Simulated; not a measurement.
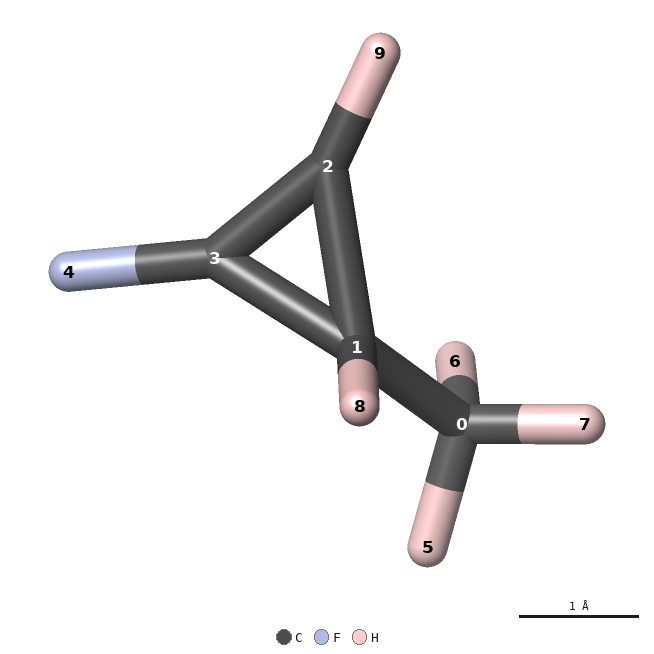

The structure as it stands in the input. Atoms are numbered from 0, in the order of the input.

The calculation was set up as follows.

```yaml
crystal:
  periodic: [false, false, false]
  atoms:
    - {symbol: C, position_ang: [-0.900193, -0.877067, -0.291410]}
    - {symbol: C, position_ang: [-0.013838, 0.033418, 0.521907]}
    - {symbol: C, position_ang: [1.423597, 0.380248, 0.060652]}
    - {symbol: C, position_ang: [0.522661, 1.288409, -0.000512]}
    - {symbol: F, position_ang: [0.206462, 2.518514, -0.320473]}
    - {symbol: H, position_ang: [-1.957217, -0.653700, -0.120108]}
    - {symbol: H, position_ang: [-0.697244, -0.765536, -1.359221]}
    - {symbol: H, position_ang: [-0.738133, -1.923943, -0.019877]}
    - {symbol: H, position_ang: [-0.181685, -0.046384, 1.600471]}
    - {symbol: H, position_ang: [2.418689, -0.005157, -0.068629]}
basis:
  gaussian: {orbitals: "6-31G*"}
hamiltonian: {xc: {name: BLYP}, dispersion: d3bjatm}
md: {timestep: 0.5 fs, n_steps: 50, ensemble: nvt_nose_hoover, temperature: 500, initial_velocities: maxwell_boltzmann, seed: 695}
```

It was started with:

```sh
dft run in.yaml --threads 2 --pin off --events-out ev --progress --plain --max-ram 4352MiB
```

What the program printed (its end):

```
mean field -6940.58988404 eV, -255.0619737376 hartree, gradient 8.5e-6 eV, S^2 0.000000; 0 other end points of the search recorded, 0 dependent functions left out
the calculation of the forces begins
reference -6940.59012936 eV, -255.0619827531 hartree; 19, 19 occupied and 66, 66 virtual orbitals, 1004 factors
1004 factors; their error is unknown
mean field -6940.58988404 eV, -255.0619737376 hartree, gradient 8.5e-6 eV, S^2 0.000000; 1 other end points of the search recorded, 0 dependent functions left out
the calculation of the forces begins
reference -6940.59012936 eV, -255.0619827531 hartree; 19, 19 occupied and 66, 66 virtual orbitals, 1004 factors
md step    50: t =    25.00 fs  T =   246.9 K  F+E_penalty+E_count = -6940.94198469 eV  E_kin = 0.255277 eV  conserved = -6940.69340084 eV  (51 SCF iters)
Total energy: -6940.94223001 eV, -255.0749222134 hartree
Atom 0 at    -0.952873    -0.881956    -0.313862 Å, force    -0.100797    -1.685129     0.893964 eV/Å
Atom 1 at     0.006805    -0.045002     0.546282 Å, force     1.343705     0.969886    -0.914271 eV/Å
Atom 2 at     1.521984     0.404604     0.078111 Å, force    -1.651716     0.515082     0.217609 eV/Å
Atom 3 at     0.535998     1.280306    -0.005946 Å, force     0.406704    -1.085793     0.385378 eV/Å
Atom 4 at     0.170739     2.552056    -0.336934 Å, force     0.213220    -0.683266     0.174474 eV/Å
Atom 5 at    -1.881950    -0.376588    -0.122277 Å, force    -1.196937     0.358443    -0.347790 eV/Å
Atom 6 at    -0.746318    -0.886031    -1.402972 Å, force     0.126190     0.066133     0.356165 eV/Å
Atom 7 at    -1.190574    -1.980519     0.050963 Å, force     0.935205     1.668439    -0.525325 eV/Å
Atom 8 at    -0.181425    -0.099590     1.635649 Å, force     0.032287    -0.082483    -0.190498 eV/Å
Atom 9 at     2.568471     0.114834     0.015325 Å, force    -0.107862    -0.041313    -0.049705 eV/Å
Dipole moment:     0.039985    -0.182374     0.049288 e Å
```

The run converged.

Cost: the calculation behind this (10 atoms in its input) needed 67 s of wall time on 2 threads of Arm Neoverse V1. The host was shared with other jobs. The program was a development build.
